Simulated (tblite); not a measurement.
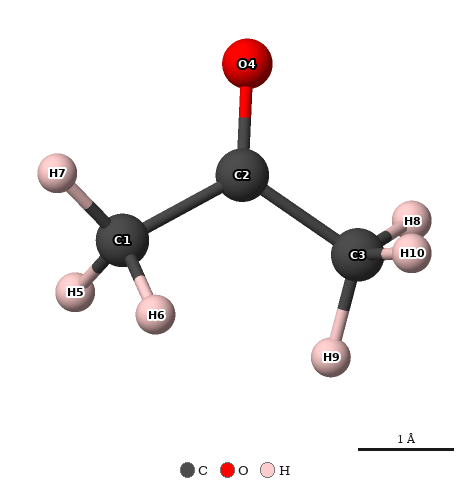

C₃H₆O (charge +1, multiplicity 2), before the relaxation. The picture is a ball-and-stick view, seen at a tilt.

The calculation used GFN2-xTB geometry optimisation, gas phase in tblite.

```xyz
10

C     1.2996   -0.0968   -0.0362
C    -0.0391    0.5785   -0.2691
C    -1.2636   -0.1516    0.1556
O    -0.1478    1.6681   -0.7620
H     1.6072   -0.0022    1.0286
H     1.1145   -1.1798   -0.2018
H     2.0788    0.2725   -0.7340
H    -2.0070    0.5664    0.5357
H    -1.0186   -0.9030    0.9584
H    -1.6153   -0.7474   -0.6976
```

### What does the optimiser find from here?

The atom that moves furthest after the best rigid fit is H5 (0.097 Å). By element the largest moves are H 0.097 Å, C 0.077 Å, O 0.070 Å. Among the contacts that change: C3–H9 1.127 → 1.087 Å, C2–C3 1.488 → 1.520 Å, C2–O4 1.201 → 1.173 Å, C1–H5 1.112 → 1.094 Å. Bond angles that change, for instance: C1–C2–C3 117.6° → 108.4°, C2–C1–H6 105.3° → 112.7°, C3–C2–O4 119.2° → 125.8°. The energy falls by 4.55 kcal/mol in 23 geometry steps. Cost: 0.07 s on 1 thread of Arm Neoverse V1 (shared host).

The structure at the end:

```xyz
10

C     1.2395   -0.1446   -0.0405
C    -0.0339    0.6450   -0.2927
C    -1.2152   -0.1845    0.1845
O    -0.0958    1.7136   -0.7721
H     1.5191    0.0295    1.0029
H     1.1097   -1.2130   -0.2001
H     2.0073    0.2613   -0.7054
H    -1.9789    0.5193    0.5290
H    -0.9602   -0.8960    0.9656
H    -1.5828   -0.7259   -0.6935
```

After the run, drawn alike:

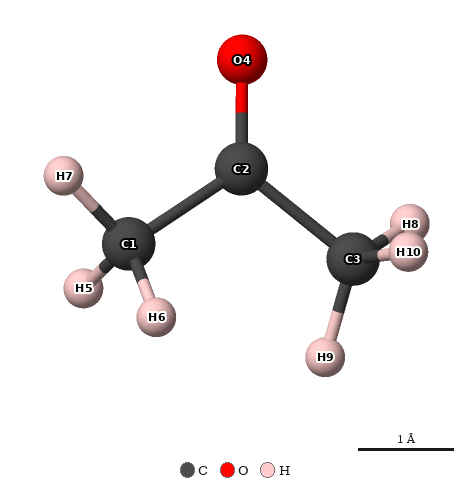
